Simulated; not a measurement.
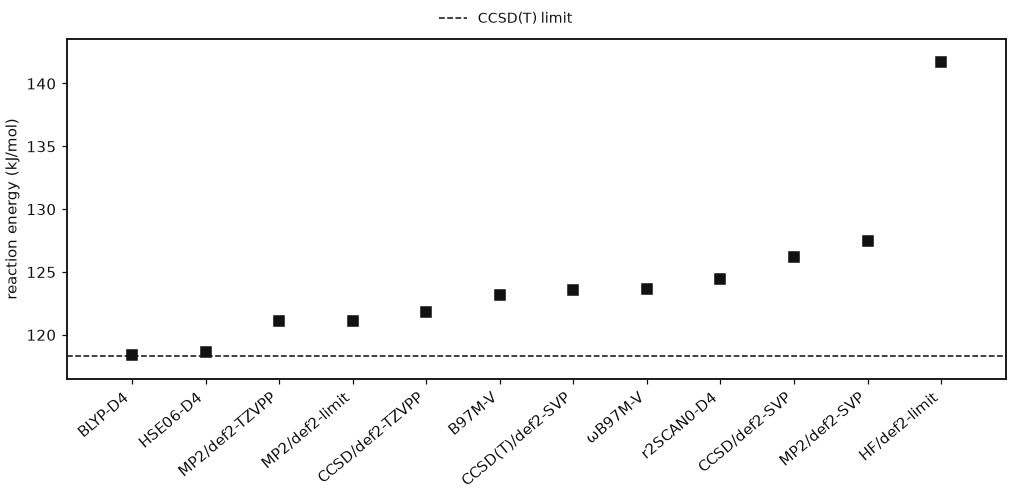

Electronic reaction energy of CH₅NSSi (CS[Si]N) [singlet] + C₂H₆ (CC) → C₃H₈SSi (CC[Si]SC) [singlet] + NH₃ (N) (SMILES in brackets) at several levels (functionals in def2-TZVPP unless a basis is named), isolated molecules at PBE0-D4 triple-zeta geometries, minima by their frequencies, no zero-point or thermal terms. The line is frozen-core CCSD(T) at the basis limit (MP2 extrapolated from triple and quadruple zeta, plus CCSD(T) less MP2 in a smaller set). The distance of MP2/def2-TZVPP, CCSD/def2-TZVPP, CCSD(T)/def2-SVP, CCSD/def2-SVP and MP2/def2-SVP to the limit includes basis error.

### What range do the values span, the line included?

From 118.3 kJ/mol (CCSD(T) limit) to 141.7 kJ/mol (HF/def2-limit).

### Give the values.

```tsv
level	kJ/mol	less CCSD(T) limit
BLYP-D4	118.4	0.0
HSE06-D4	118.6	0.3
MP2/def2-TZVPP	121.1	2.7
MP2/def2-limit	121.1	2.8
CCSD/def2-TZVPP	121.8	3.4
B97M-V	123.2	4.8
CCSD(T)/def2-SVP	123.6	5.2
ωB97M-V	123.6	5.3
r2SCAN0-D4	124.5	6.1
CCSD/def2-SVP	126.2	7.9
MP2/def2-SVP	127.5	9.1
HF/def2-limit	141.7	23.4
CCSD(T) limit	118.3	0.0
```

Known limits of this run: one conformer of each flexible molecule.
